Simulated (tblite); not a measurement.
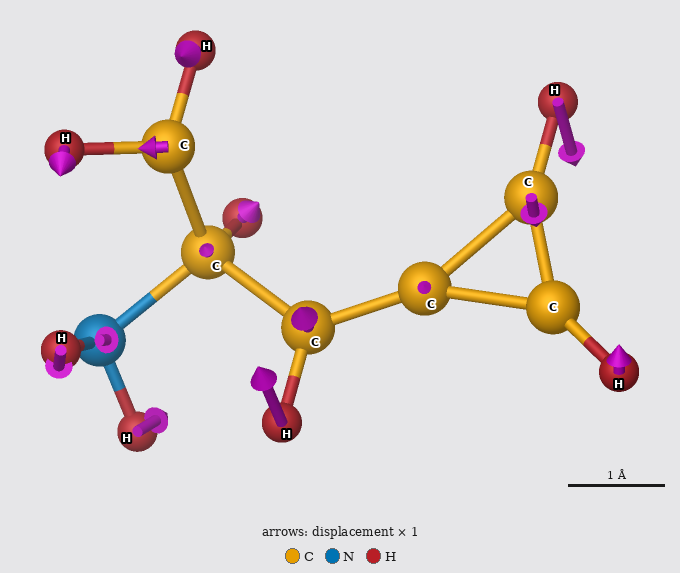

This is a relaxation of C6H8N (multiplicity 2). The starting structure is drawn; purple arrows show the displacements, at their true length. The two geometries are superimposed by the best rigid fit.

Style: ball-and-stick. Shown at a tilt.

All numbers below come from GFN2-xTB geometry optimisation, gas phase in tblite 0.8.0. 

Q: Which element moves most?

A: Hydrogen: up to 1.05 Å, against 0.51 Å for carbon.

Q: What happened in the run?

A: The energy falls by 15.7 kcal/mol in 101 geometry steps. The atom that moves furthest after the best rigid fit is an H atom (1.05 Å). By element the largest moves are H 1.05 Å, C 0.51 Å, N 0.39 Å. Some distances before and after: C–H 1.106 → 1.063 Å, C–C 1.492 → 1.533 Å, H–N 1.055 → 1.015 Å, C–C 1.502 → 1.471 Å. Among the angles between lasting bonds that change: N–C–C 105.0° → 113.0°, H–C–H 110.7° → 118.3°, C–C–H 112.7° → 119.8°. Among other motions, torsion angles change about C–C by about 40°. Cost: 0.53 s on 1 thread of Arm Neoverse V1, on a shared host.
